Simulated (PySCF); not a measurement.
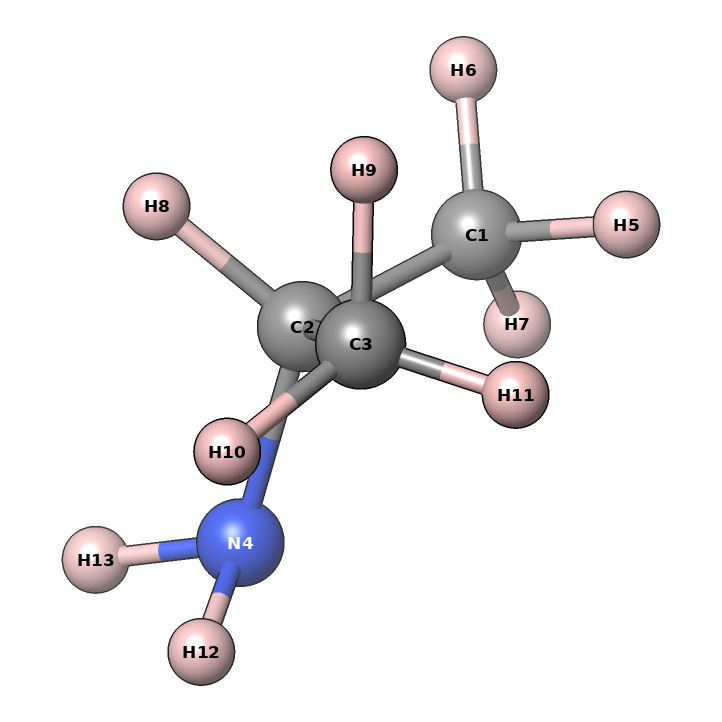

C2 lies behind C3. The molecule seen a little off the C3–C2 bond, C3 in front. Depth is shown by fading: the farther an atom, the more it takes the colour of the background. Geometry: a frame of a GFN2-xTB molecular-dynamics simulation, not a minimum.

What is the torsion angle H9–C3–C2–N4? The sign is positive where the front bond must turn clockwise to cover the back bond.

−169°, antiperiplanar (anti). The bonds about C3–C2 are staggered.

Time and hardware: the PBE0/pcSseg-1 NMR shielding run behind this (13 atoms in its input) took 18 s on one thread (processor not recorded).
